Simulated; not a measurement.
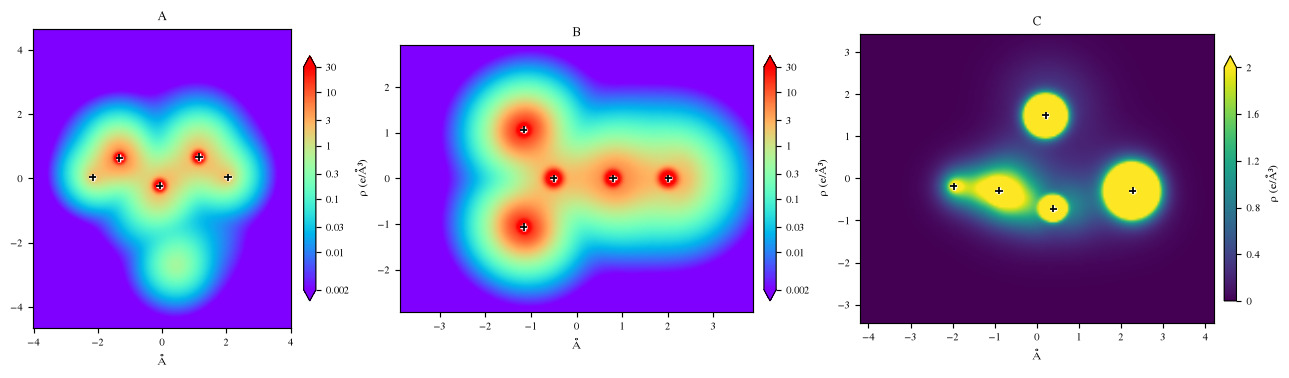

The total electron density of 3 systems, each on a plane through atoms (crosses mark nuclei in the plane).

Computed with isolated molecule in a Gaussian basis; Kohn-Sham density functional theory, functional PBE0.

System 1: C3H10NO (charge +1), the plane of atoms C2, C3 and H10. Geometry: r2SCAN-D4/def2-SVP.

```xyz
15

C     1.1662   -0.8771    2.7541
C     0.1479   -0.0118    0.7893
C    -1.1058   -0.8346    0.5997
N     0.7112    0.3819   -0.5728
O     1.2216   -0.6755    1.3388
H     0.3601   -1.5760    3.0287
H     2.1308   -1.3123    3.0382
H     1.0266    0.0835    3.2795
H    -0.0670    0.9469    1.3074
H    -1.5113   -1.0988    1.5867
H    -0.8820   -1.7711    0.0651
H    -1.8912   -0.2743    0.0696
H     0.0509    0.9252   -1.1438
H     0.9664   -0.4754   -1.0861
H     1.5781    0.9231   -0.4445
```

System 2: C2F2N (SMILES [C+]#[N+][C-](F)F) (charge +1), the molecular plane. Geometry: B3LYP-D3(BJ)/def2-SVP.

```xyz
5

C    -3.1537    2.5184   -2.4735
C    -1.1967    1.2692   -1.5077
F    -0.0766    1.8069   -1.3775
F    -1.2980    0.0811   -1.1350
N    -2.2099    1.9160   -2.0077
```

System 3: CHAlBCu, the molecular plane. Geometry: PBE0-D3(BJ)/def2-SVP.

```yaml
atoms:
  - { symbol: C, position_ang: [0.2554, 0.0727, -0.4017] }
  - { symbol: Al, position_ang: [-0.1761, 0.1779, 1.6597] }
  - { symbol: B, position_ang: [-0.3583, -1.1074, -0.1471] }
  - { symbol: Cu, position_ang: [-1.2100, -2.2948, 1.1118] }
  - { symbol: H, position_ang: [0.7596, 0.9327, -0.8294] }
```

Match each panel to its system.

Panel A is system 1, C3H10NO: the plane holds C, N and H. C–C (1.51 Å): ρ at the midpoint is about 1.7 e/Å³. Panel B is system 2, C2F2N: the plane holds C, F and N. C–N (1.21 Å): the density is about 3.2 e/Å³ at the midpoint. Panel C is system 3, CHAlBCu: the plane holds C, Al, B, Cu and H. C–B (1.35 Å): the density is about 1.9 e/Å³ at the midpoint.

Cost: 3 timed runs behind this (inputs of 5 to 15 atoms) needed 17 to 24 s of wall time each, on 1 to 2 threads of AMD EPYC (Zen 3). Launch command of the longest: `dft run input.yaml --threads 1 --pin off --max-ram 2610MiB --events-out events.jsonl --progress --plain --runs-dir runs`. The hosts were shared with other jobs. The program was a development build.
